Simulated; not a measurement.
## Ligand exchange: CHBr2I + SnH4 → CH2BrI + SnH3Br

Species: CHBr2I (dibromoiodomethane) `BrC(Br)I`, singlet; SnH4 `[SnH4]`, singlet; CH2BrI (bromoiodomethane) `BrCI`, singlet; SnH3Br `[Br][SnH3]`, singlet. The partners trade Br for H: C–Br and Sn–H bonds give way to C–H and Sn–Br.

Shapes, held fixed at every level: PBE0-D4/def2-TZVP. Programs: an electronic-structure code. The zero-point and thermal change to 298 K, harmonic and unscaled (PBE0-D4/def2-TZVP), is +11.8 kJ/mol.

| level | kind | ΔH(298 K) (kJ/mol) | less CCSD(T)/def2-TZVPP | core time (sum over the molecules) |
| --- | --- | --- | --- | --- |
| r2SCAN-D4/def2-TZVPP | meta-GGA | -174.2 | -7.7 | 31 s |
| BHLYP-D4/def2-TZVPP | global hybrid | -184.5 | -18.0 | 21 s |
| r2SCAN0-D4/def2-TZVPP | global hybrid | -181.4 | -14.9 | 34 s |
| wB97M-V/def2-TZVPP | range-separated hybrid | -173.4 | -6.9 | 77 s |
| wB97X-V/def2-TZVPP | range-separated hybrid | -174.4 | -7.9 | 53 s |
| CCSD/def2-TZVPP | coupled cluster or CI | -172.8 | -6.3 | – |
| CCSD(T)/def2-TZVPP | coupled cluster or CI | -166.5 | 0.0 | 3.6 min |

The highest level, CCSD(T)/def2-TZVPP, gives ΔH(298 K) = -166.5 kJ/mol; the levels span -184.5 to -166.5. The column of differences is taken from that level and isn't an error. No measured value is set beside it here. For atoms past krypton def2 sets carry core potentials with scalar relativity. Relativity is left out for Br. Outer-core shells of Br, I, Sn are correlated, in sets that cover them unevenly. CCSD(T)/def2-TZVPP lies outside the range of all other levels here, so it shouldn't be taken on trust. Core time is wall time times threads, on shared x86 and Arm servers, and rough.

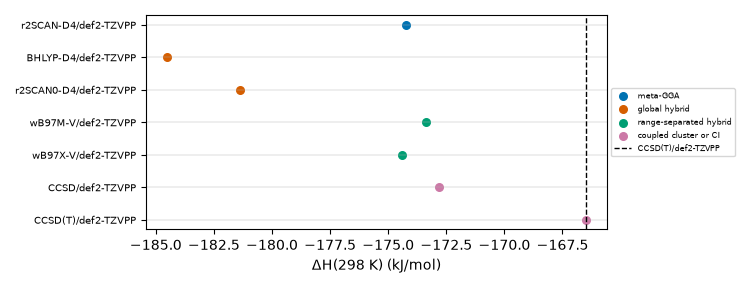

The values of the table, level by level.

Cost: 28 timed runs behind this (inputs of 5 atoms) needed 0.65 to 51 s of wall time each (median 4.3 s), on 2 to 4 threads of AMD EPYC 7R13 or Arm Neoverse V2 (where recorded). Among them: BHLYP-D4/def2-TZVPP single point (4 runs), 0.65 to 2.8 s each; r2SCAN0-D4/def2-TZVPP single point (4 runs), 1.1 to 4.5 s each; wB97M-V/def2-TZVPP single point (4 runs), 3.3 to 10 s each; PBE0-D4/def2-TZVP vibrational analysis (4 runs), 22 to 51 s each. Each time covers all that its run computed. Some hosts were shared with other jobs. The program was a development build.
